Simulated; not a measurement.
## Honeycomb AsN monolayer in a perpendicular field

Aim: how the honeycomb AsN monolayer screens a field along its normal, and what the field does to its bands. A positive field points along +c.

Calculated with an electronic-structure code; plane-wave DFT, PBE-D3(BJ), built-in PAW.

### Step 1. Starting point

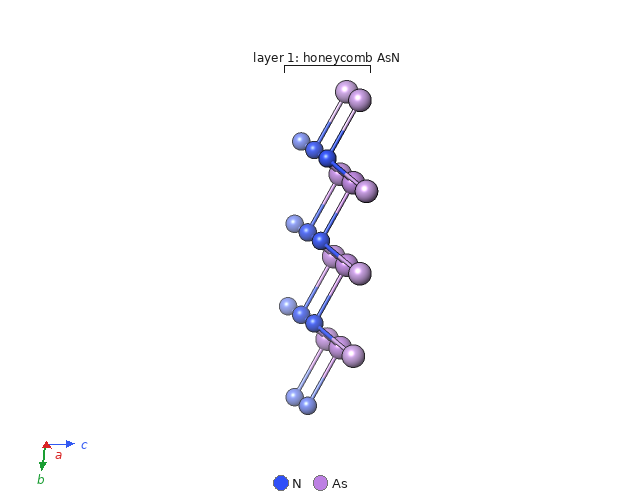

The starting structure, seen from the side, with the c axis across the page (nitrogen blue, arsenic purple). 2×3×1 cells are drawn. Some periodic images of atoms are drawn too.

The cell holds 2 atoms: 1 N and 1 As. Cell: a = 2.980 Å, b = 2.980 Å, c = 32.970 Å, α = 90.0°, β = 90.0°, γ = 120.0°. Vacuum lies along c.

Coordinates:

```cif
data_structure
_symmetry_space_group_name_H-M 'P 1'
_symmetry_Int_Tables_number 1
_cell_length_a 2.9800
_cell_length_b 2.9800
_cell_length_c 32.9700
_cell_angle_alpha 90.000
_cell_angle_beta 90.000
_cell_angle_gamma 120.000
_cell_volume 253.56
loop_
_atom_site_label
_atom_site_type_symbol
_atom_site_fract_x
_atom_site_fract_y
_atom_site_fract_z
_atom_site_occupancy
N1 N 0.66667 0.33333 0.48529 1
As2 As 0.33333 0.66667 0.51471 1
```

### Step 2. Relaxation

The starting cell is a guess, so the in-plane lattice and the atoms are relaxed first, with the slab cut off from its images along the normal.

Contents of input.yaml:

```yaml
crystal:
  lattice:
    - [2.98, 0.0, 0.0]
    - [-1.49, 2.5807557033, 0.0]
    - [0.0, 0.0, 32.9699999985]
  atoms:
    - { symbol: "N", position: [0.6666666667, 0.3333333333, 0.4852896573] }
    - { symbol: As, position: [0.3333333333, 0.6666666667, 0.5147103427] }
  periodic: [true, true, false]
kpoints:
  mp_grid: { grid: [12, 12, 1] }
hamiltonian:
  xc: pbe
  dispersion: d3bj
scf:
  occupations: { method: fermi_dirac, width: 0.05 }
  convergence: { dr2_threshold: 1.0e-09 }
relax:
  f_tol: 0.004
  max_steps: 90
  cell: {}
output:
  write_potential: true
  write_density: true
  volumetric_format: npy
```

On the command line:

```sh
dft run input.yaml --threads 2 --pin off --max-ram 3072MiB --backend cpu --events-out ev --progress --plain --runs-dir out
```

Numbers of over 12 decimals in the logs are rounded to 6 here.

What it wrote:

```text
Warning: relax.cell: scf.convergence.dr2_threshold = 1e-9 eV is looser than the 1.66194535762e-10 eV advised for a relaxation that steers and ends on the stress (1e-10 eV for each atom of the cell: 2, times the square of relax.cell.stress_2d_tol = 0.05 N/m over 11.0 Å (the atoms' height at the walk's start and 5 Å past either face), 4.558e-2 GPa, over a crystal's default 0.05). What an SCF threshold leaves in a stress goes as its square root, and in the free energy as the threshold itself, and one threshold admits the most on a small cell: [figures from the program's tests cut] Set scf.convergence.dr2_threshold to 1.66194535762e-10 eV or tighter. [rest of the remark cut]
Engine: dft, x86_64-unknown-linux-gnu
Pseudopotentials: kind: paw
Pseudopotential: N, paw, valence charge 5, recommended cutoff 420 eV (normal), N.paw
Pseudopotential: As, paw, valence charge 15, recommended cutoff 420 eV (normal), As.paw
Functional definition: PBE
  parameter kappa = 0.804
  parameter beta = 0.066725
  exchange = pbe_x(kappa = kappa, mu = beta*pi^2/3)
  correlation = pbe_c(beta = beta)
Crystal: 2 atoms, lattice volume = 253.561 Å³
Basis set: ecut = 420 eV, 4827 PW (Γ), exchange–correlation on 40×40×450 points (8 copies of the dense FFT grid, shifted against one another)
Bands: 14, of which v1, the nominal top of the filled ones, is band 10 counted from 1 (9 counted from 0)
Symmetry: 6 space group operations
Space group: P3m1 (ITA 156), of the structure as read, at distance tolerance 6.3e-5 Å
k-points: 19 of 144 (time reversal used)
Non-local potential: N, projectors of the file, l = 0: 2, l = 1: 2, l = 2: 1
Non-local potential: As, projectors of the file, l = 0: 2, l = 1: 2, l = 2: 3, l = 3: 1
PAW form: soft (Blöchl's): semilocal exchange-correlation on the pseudo side does not see the compensation charge
PAW one-centre angular grid: N, 110 points (default); XC on 64 Gauss nodes
PAW one-centre angular grid: As, 590 points (default); XC on 64 Gauss nodes
Initial density: superposition of atomic densities (neutral atoms: chi_scale 0, normalization atom), corrected by the library's trained network
Initial wavefunctions: pseudopotential atomic-orbital guess
Functional: x = pbe(κ = 0.804, μ = 0.219515), c = pbe(β = 0.066725)
SCF iter   1: F=—  HF=-5239.143383 eV  |F-HF|=—  |Δ(HF+E_count)|=         —  Δρ=2.06e-3  dr2=1.14e-2  ethr=1.77e-3  ⟨swp⟩=10.6  Hψ=2210  notcnv=0
preconditioner: auto → Resta (q_TF=auto, 1.787 Å⁻¹)  ε∞=1.4  [insulator: Δε(μ)=2.064 eV  Ē_g=12.201 eV  σ=0.050 eV  W_gap=1.00  n_scr=18 (ndim 8)  ℏωp=7.4 eV  f_vac=0.850  D(μ)=0.00/eV (n_scr^D=0)  ε∞_Penn≈1.4  vacuum switching on, ρ_ref=1.1e-2 e/Å³]
SCF iter   2: F=—  HF=-5239.142782 eV  |F-HF|=—  |Δ(HF+E_count)|=   6.01e-4  Δρ=9.33e-4  dr2=3.42e-3  ethr=5.70e-5  ⟨swp⟩=4.1  Hψ=838  notcnv=0
SCF iter   3: F=—  HF=-5239.143994 eV  |F-HF|=—  |Δ(HF+E_count)|=   1.21e-3  Δρ=9.78e-4  dr2=6.87e-3  ethr=1.71e-5  ⟨swp⟩=3.1  Hψ=446  notcnv=0
SCF iter   4: F=—  HF=-5239.143222 eV  |F-HF|=—  |Δ(HF+E_count)|=   7.72e-4  Δρ=2.17e-4  dr2=1.24e-4  ethr=1.71e-5  ⟨swp⟩=2.3  Hψ=383  notcnv=0
SCF iter   5: F=—  HF=-5239.143353 eV  |F-HF|=—  |Δ(HF+E_count)|=   1.31e-4  Δρ=7.42e-5  dr2=1.10e-5  ethr=6.18e-7  ⟨swp⟩=3.0  Hψ=512  notcnv=0
SCF iter   6: F=—  HF=-5239.143357 eV  |F-HF|=—  |Δ(HF+E_count)|=   4.09e-6  Δρ=1.92e-5  dr2=7.06e-7  ethr=5.52e-8  ⟨swp⟩=3.2  Hψ=435  notcnv=0
SCF iter   7: F=—  HF=-5239.143349 eV  |F-HF|=—  |Δ(HF+E_count)|=   8.76e-6  Δρ=3.09e-6  dr2=3.29e-8  ethr=3.53e-9  ⟨swp⟩=3.6  Hψ=582  notcnv=0
SCF iter   8: F=—  HF=-5239.143349 eV  |F-HF|=—  |Δ(HF+E_count)|=   4.91e-9  Δρ=1.19e-6  dr2=2.33e-9  ethr=1.65e-10  ⟨swp⟩=2.9  Hψ=507  notcnv=0
SCF iter   9: F=-5239.143349 eV  HF=-5239.143349 eV  |F-HF|=5.18e-11  |Δ(HF+E_count)|=   1.67e-8  Δρ=1.96e-7  dr2=1.45e-10  ethr=5.00e-12  ⟨swp⟩=12.2  Hψ=1837  notcnv=0
SCF 1 converged in 9 iterations: F = -5239.143349 eV  dr2 = 1.45e-10
  greatest PAW one-centre occupation: 0.999 electrons in one spin orbital (limit 2), on the As atom at site 1 (counted from 0), in its partial waves of l = 2
relax step   1: F+E_penalty+E_count = -5239.14334876 eV  Δ(F+E_penalty+E_count) = +0.000e0 eV  max|allowed force component| = 3.801e-1 eV/Å  Δτ_max = 0.0000 Å  P = -1.518 N/m  Ω = 253.561 Å³  fix = [c, alpha, beta]  reactions: c -0.000 N/m  (9 SCF iters, accepted)
Crystal: 2 atoms, lattice volume = 251.432 Å³
Basis set: ecut = 420 eV, 4803 PW (Γ), exchange–correlation on 40×40×450 points (8 copies of the dense FFT grid, shifted against one another)
Initial density: handed on by an earlier stage of this run
Initial wavefunctions: those handed on with the density
iter 1 solved again at ethr=1.33e-5 eV; its pass at ethr=3.10e-3 eV (dr2=2.65e-3 eV) is discarded
SCF iter   1: F=—  HF=-5239.151798 eV  |F-HF|=—  |Δ(HF+E_count)|=         —  Δρ=1.00e-3  dr2=2.52e-3  ethr=1.33e-5  ⟨swp⟩=2.8  Hψ=1915  notcnv=0
preconditioner: auto → Resta (q_TF=auto, 1.789 Å⁻¹)  ε∞=1.4  [insulator: Δε(μ)=2.030 eV  Ē_g=12.370 eV  σ=0.050 eV  W_gap=1.00  n_scr=18 (ndim 8)  ℏωp=7.4 eV  f_vac=0.847  D(μ)=0.00/eV (n_scr^D=0)  ε∞_Penn≈1.4  vacuum switching on, ρ_ref=1.1e-2 e/Å³]
SCF iter   2: F=—  HF=-5239.151757 eV  |F-HF|=—  |Δ(HF+E_count)|=   4.12e-5  Δρ=7.80e-4  dr2=4.10e-3  ethr=1.26e-5  ⟨swp⟩=2.8  Hψ=448  notcnv=0
SCF iter   3: F=—  HF=-5239.151210 eV  |F-HF|=—  |Δ(HF+E_count)|=   5.46e-4  Δρ=2.50e-4  dr2=2.22e-4  ethr=1.26e-5  ⟨swp⟩=2.7  Hψ=372  notcnv=0
SCF iter   4: F=—  HF=-5239.151190 eV  |F-HF|=—  |Δ(HF+E_count)|=   2.07e-5  Δρ=8.25e-5  dr2=1.27e-5  ethr=1.11e-6  ⟨swp⟩=2.6  Hψ=371  notcnv=0
SCF iter   5: F=—  HF=-5239.151189 eV  |F-HF|=—  |Δ(HF+E_count)|=   6.57e-7  Δρ=1.98e-5  dr2=5.88e-7  ethr=6.36e-8  ⟨swp⟩=3.4  Hψ=497  notcnv=0
SCF iter   6: F=—  HF=-5239.151182 eV  |F-HF|=—  |Δ(HF+E_count)|=   7.10e-6  Δρ=4.82e-6  dr2=3.13e-8  ethr=2.94e-9  ⟨swp⟩=3.2  Hψ=464  notcnv=0
SCF iter   7: F=—  HF=-5239.151182 eV  |F-HF|=—  |Δ(HF+E_count)|=   1.07e-9  Δρ=1.32e-6  dr2=2.36e-9  ethr=1.57e-10  ⟨swp⟩=2.8  Hψ=540  notcnv=0
SCF iter   8: F=-5239.151182 eV  HF=-5239.151182 eV  |F-HF|=1.44e-10  |Δ(HF+E_count)|=  2.55e-10  Δρ=1.53e-7  dr2=5.82e-11  ethr=5.00e-12  ⟨swp⟩=11.5  Hψ=1776  notcnv=0
SCF 2 converged in 8 iterations: F = -5239.151182 eV  dr2 = 5.82e-11
relax step   2: F+E_penalty+E_count = -5239.15118191 eV  Δ(F+E_penalty+E_count) = -7.833e-3 eV  max|allowed force component| = 1.888e-1 eV/Å  Δτ_max = 0.0045 Å  P = -0.845 N/m  Ω = 251.432 Å³  energy of the carried Pulay correction = +4.779e-4 eV  fix = [c, alpha, beta]  reactions: c -0.000 N/m  (8 SCF iters, accepted)
Crystal: 2 atoms, lattice volume = 248.503 Å³
Basis set: ecut = 420 eV, 4791 PW (Γ), exchange–correlation on 40×40×450 points (8 copies of the dense FFT grid, shifted against one another)
iter 1 solved again at ethr=1.71e-5 eV; its pass at ethr=3.10e-3 eV (dr2=3.43e-3 eV) is discarded
SCF iter   1: F=—  HF=-5239.155397 eV  |F-HF|=—  |Δ(HF+E_count)|=         —  Δρ=1.11e-3  dr2=3.28e-3  ethr=1.71e-5  ⟨swp⟩=3.7  Hψ=2074  notcnv=0
preconditioner: auto → Resta (q_TF=auto, 1.793 Å⁻¹)  ε∞=1.4  [insulator: Δε(μ)=2.044 eV  Ē_g=12.511 eV  σ=0.050 eV  W_gap=1.00  n_scr=18 (ndim 8)  ℏωp=7.4 eV  f_vac=0.847  D(μ)=0.00/eV (n_scr^D=0)  ε∞_Penn≈1.4  vacuum switching on, ρ_ref=1.1e-2 e/Å³]
SCF iter   2: F=—  HF=-5239.155525 eV  |F-HF|=—  |Δ(HF+E_count)|=   1.29e-4  Δρ=9.49e-4  dr2=5.93e-3  ethr=1.64e-5  ⟨swp⟩=2.3  Hψ=434  notcnv=0
SCF iter   3: F=—  HF=-5239.154705 eV  |F-HF|=—  |Δ(HF+E_count)|=   8.20e-4  Δρ=2.32e-4  dr2=1.57e-4  ethr=1.64e-5  ⟨swp⟩=2.9  Hψ=418  notcnv=0
SCF iter   4: F=—  HF=-5239.154687 eV  |F-HF|=—  |Δ(HF+E_count)|=   1.76e-5  Δρ=7.81e-5  dr2=9.09e-6  ethr=7.86e-7  ⟨swp⟩=3.1  Hψ=453  notcnv=0
SCF iter   5: F=—  HF=-5239.154690 eV  |F-HF|=—  |Δ(HF+E_count)|=   3.37e-6  Δρ=1.55e-5  dr2=3.39e-7  ethr=4.54e-8  ⟨swp⟩=2.9  Hψ=432  notcnv=0
SCF iter   6: F=—  HF=-5239.154682 eV  |F-HF|=—  |Δ(HF+E_count)|=   8.13e-6  Δρ=5.01e-6  dr2=3.04e-8  ethr=1.69e-9  ⟨swp⟩=3.3  Hψ=535  notcnv=0
SCF iter   7: F=—  HF=-5239.154682 eV  |F-HF|=—  |Δ(HF+E_count)|=   5.80e-9  Δρ=7.89e-7  dr2=1.31e-9  ethr=1.52e-10  ⟨swp⟩=3.7  Hψ=580  notcnv=0
SCF iter   8: F=-5239.154682 eV  HF=-5239.154682 eV  |F-HF|=7.28e-11  |Δ(HF+E_count)|=   1.29e-9  Δρ=1.90e-7  dr2=4.37e-11  ethr=5.00e-12  ⟨swp⟩=11.5  Hψ=1793  notcnv=0
SCF 3 converged in 8 iterations: F = -5239.154682 eV  dr2 = 4.37e-11
relax step   3: F+E_penalty+E_count = -5239.15468229 eV  Δ(F+E_penalty+E_count) = -3.500e-3 eV  max|allowed force component| = 2.384e-3 eV/Å  Δτ_max = 0.0035 Å  P = +0.075 N/m  Ω = 248.503 Å³  energy of the carried Pulay correction = +1.142e-3 eV  fix = [c, alpha, beta]  reactions: c +0.000 N/m  (8 SCF iters, accepted)
[...]
relax step   4: F+E_penalty+E_count = -5239.15462678 eV  Δ(F+E_penalty+E_count) = +5.551e-5 eV  max|allowed force component| = 4.567e-3 eV/Å  Δτ_max = 0.0005 Å  P = -0.008 N/m  Ω = 248.835 Å³  energy of the carried Pulay correction = +1.067e-3 eV  fix = [c, alpha, beta]  reactions: c -0.000 N/m  (5 SCF iters, accepted)
[...]
relax step   5: F+E_penalty+E_count = -5239.15463737 eV  Δ(F+E_penalty+E_count) = -1.059e-5 eV  max|allowed force component| = 2.381e-5 eV/Å  Δτ_max = 0.0002 Å  P = -0.001 N/m  Ω = 248.793 Å³  energy of the carried Pulay correction = +1.076e-3 eV  fix = [c, alpha, beta]  reactions: c -0.000 N/m  (5 SCF iters, accepted)
Initial wavefunctions: pseudopotential atomic-orbital guess (no wavefunctions were taken with the density)
iter 1 solved again at ethr=5.43e-7 eV; its pass at ethr=3.10e-3 eV (dr2=1.09e-4 eV) is discarded
SCF iter   1: F=—  HF=-5239.153674 eV  |F-HF|=—  |Δ(HF+E_count)|=         —  Δρ=2.80e-5  dr2=3.34e-7  ethr=5.43e-7  ⟨swp⟩=5.6  Hψ=3365  notcnv=0
preconditioner: auto → Resta (q_TF=auto, 1.792 Å⁻¹)  ε∞=1.4  [insulator: Δε(μ)=2.029 eV  Ē_g=12.496 eV  σ=0.050 eV  W_gap=1.00  n_scr=18 (ndim 8)  ℏωp=7.4 eV  f_vac=0.847  D(μ)=0.00/eV (n_scr^D=0)  ε∞_Penn≈1.4  vacuum switching on, ρ_ref=1.1e-2 e/Å³]
SCF iter   2: F=—  HF=-5239.153663 eV  |F-HF|=—  |Δ(HF+E_count)|=   1.09e-5  Δρ=1.54e-5  dr2=4.64e-7  ethr=1.67e-9  ⟨swp⟩=3.9  Hψ=596  notcnv=0
SCF iter   3: F=—  HF=-5239.153664 eV  |F-HF|=—  |Δ(HF+E_count)|=   1.33e-7  Δρ=1.13e-5  dr2=4.08e-7  ethr=1.67e-9  ⟨swp⟩=2.7  Hψ=373  notcnv=0
SCF iter   4: F=—  HF=-5239.153664 eV  |F-HF|=—  |Δ(HF+E_count)|=   2.53e-8  Δρ=2.49e-6  dr2=2.64e-9  ethr=1.67e-9  ⟨swp⟩=2.3  Hψ=320  notcnv=0
SCF iter   5: F=-5239.153664 eV  HF=-5239.153664 eV  |F-HF|=3.64e-11  |Δ(HF+E_count)|=   9.25e-9  Δρ=5.31e-7  dr2=2.43e-10  ethr=5.00e-12  ⟨swp⟩=16.3  Hψ=2335  notcnv=0
SCF 6 converged in 5 iterations: F = -5239.153664 eV  dr2 = 2.43e-10
relax step   6: F+E_penalty+E_count = -5239.15366358 eV  Δ(F+E_penalty+E_count) = +9.738e-4 eV  max|allowed force component| = 3.026e-5 eV/Å  Δτ_max = 0.0000 Å  P = -0.026 N/m  Ω = 248.793 Å³  fix = [c, alpha, beta]  reactions: c -0.000 N/m  stress off target by 2.60e-2 N/m on what of the cell is left free  SCF on the basis re-selected at this cell (its energy is not comparable with the rows above)  (5 SCF iters)
basis re-selected at this cell: Δ(F+E_penalty+E_count) = +9.738e-4 eV, ΔP = -0.025 N/m vs the last step (what re-selecting the basis moved, of the pressure what is left beyond the Pulay correction that the steps carried, after the strain that the cell walked since its last selection, with what the two solves' SCF thresholds leave and, on support functions, any second-order correction that the steps lacked; it is no m [...]
WARN: The output density's exchange-correlation potential varies sharply where the density is thin. Do not read a vacuum level from v_tot or v_xc, or from such a field of the output density. On a cell that repeats whose density bears no net charge and no dipole along the vacuum's axis use v_es (v_loc + v_h of the components); under efield.dipole_correction with no amplitude use v_es + v_field, which holds any externa [...]
SCF converged after 5 iterations
Free energy (F): -5239.153664 eV
Harris-Foulkes:  -5239.153664 eV  (|F-HF|=3.64e-11)
Internal energy: -5239.153664 eV  (E = F + TS)
E sigma→0 (E₀):  -5239.153664 eV
Fermi energy:    -5.621417 eV
--- Per-component energies (eV) ---
  E_band       = -554.802916
  E_kinetic    = 230.277578
  E_local      = -37768.493338  (includes V_loc(G=0)·N_el)
  E_nonlocal   = -622.950516
  E_hartree    = 18774.221611
  E_xc         = -138.382510
  E_vxc        = -154.346790  (∫ρ·V_xc dr)
  E_paw        = -1962.650682  (= ΣΔE_a)
  E_vpaw       = 212.267143  (= ΣTr[D̂ρ^β])
  E_aug_tail   = 0.000094  (compensation charges beyond the density's cutoff)
  E_ewald      = 16249.119061
  E_disp       = -0.294962  (pairwise vdW)
  E_smearing   = -0.000000  (= −TS)
  E_closure    = 0.000000  (closes the sum)
  Σ components = -5239.153664   (vs F -5239.153664, Δ=0.00e0)
--- Forces (eV/Å), atoms counted from 1 ---
  atom   1  N      0.00000000     0.00000000     0.00002992
  atom   2  As     0.00000000     0.00000000    -0.00003060
  max |Σ_I F_I| component: 6.75e-7 eV/Å
--- 2D stress c σ (N/m, compression-positive) ---
       -0.026044      -0.000000      -0.000000
       -0.000000      -0.026044      -0.000000
       -0.000000      -0.000000      -0.000000
  P = ½ c Tr σ = -0.0260 N/m
--- Band table (eV; the first three rows and the last of 19) ---
  k-point 0: bands = [... 6 lower, -14.3502, -8.1465, -8.1465, -7.0725, -3.9335, -1.2337 (-1.2351°), -0.6090, -0.1158]
  k-point 1: bands = [... 6 lower, -14.2855, -8.8959, -8.3089, -6.9611, -3.4183, -1.0717 (-1.0730°), -0.6342, -0.4391]
  k-point 2: bands = [... 6 lower, -14.1747, -10.2778, -8.7144, -6.7955, -2.8385, -1.4631 (-1.4631°), -0.4687, 0.0509]
  k-point 18: bands = [... 6 lower, -16.9083, -13.2142, -9.0256, -7.9515, -3.9187, -1.3507, 1.1631, 4.8413]
  ° read free of the cell's end (the report's vacuum.weakly_bound_levels)
--- Relaxed structure (5 steps of the walk, 5 accepted, 1 SCFs on fresh bases) ---
  F+E_penalty+E_count = -5239.15366358 eV   max|allowed force component| = 3.026e-5 eV/Å   (the final SCF, on the basis selected at the relaxed cell)
  cell:  # Å, volume = 248.7929 Å³
    - [2.951850, 0.0, 0]
    - [-1.475925, 2.556377, 0]
    - [0, 0, 32.9699999985]
  atoms:
    - { symbol: N, position: [0.666667, 0.333333, 0.485542] }
    - { symbol: As, position: [0.333333, 0.666667, 0.514458] }
```

The job ended after 7 s (2 threads of AMD EPYC 9R45, shared host; peak memory 0.52 GiB).

Step by step:

| step | energy less that of the first step (eV) | largest force component (eV/Å) | volume (Å³) |
| --- | --- | --- | --- |
| 1 | 0.0000 | 0.3801 | 253.56 |
| 2 | -0.0078 | 0.1888 | 251.43 |
| 3 | -0.0113 | 0.0024 | 248.50 |
| 4 | -0.0113 | 0.0046 | 248.83 |
| 5 | -0.0113 | 0.0000 | 248.79 |
| 6* | -0.0103 | 0.0000 | 248.79 |

Relaxation steps marked * repeat the geometry before them on a plane-wave basis chosen anew for their cell, so energy and pressure can jump there.

The run keeps the 6 symmetry operations that it works with, so distortions that break them were not tested.

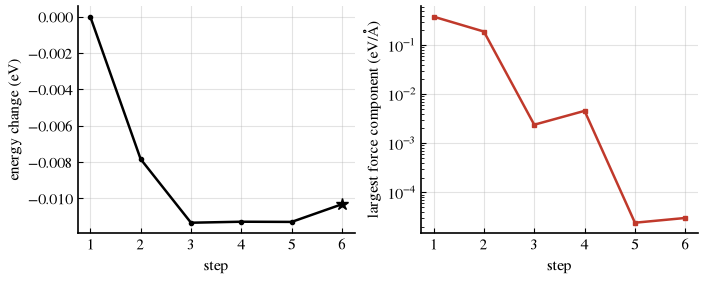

Energy and largest force along the relaxation. Stars mark steps on a basis chosen anew.

| cell as run | before | after | change |
| --- | --- | --- | --- |
| a (Å) | 2.980 | 2.952 | -0.9 % |
| b (Å) | 2.980 | 2.952 | -0.9 % |

The relaxed structure:

```
N As
1.0
     2.95185    0.00000    0.00000
    -1.47592    2.55638    0.00000
     0.00000    0.00000   32.97000
N As
1 1
Direct
  0.66667 0.33333 0.48554
  0.33333 0.66667 0.51446
```

This step gave:

| Property | Result |
| --- | --- |
| gap on the k-mesh | 2.029 eV |

The lattice constant a goes from 2.980 to 2.952 Å.

(Continued in part 2 of 2.)

[Logs are printed without paths, hosts, clocks, repeated set-up lines and the standing remarks that a program may print on its own settings, such as how far it seeks lower states.]

[Hosts, paths, dates, database ids (printed as entryN), source tags and the programs' standing remarks are cut or masked in the printed files.]

[Maps of the electrostatic potential energy from the program leave out the sawtooth potential of an applied field or a dipole correction, so their vacuum need not be flat; planar profiles and work functions include it.]
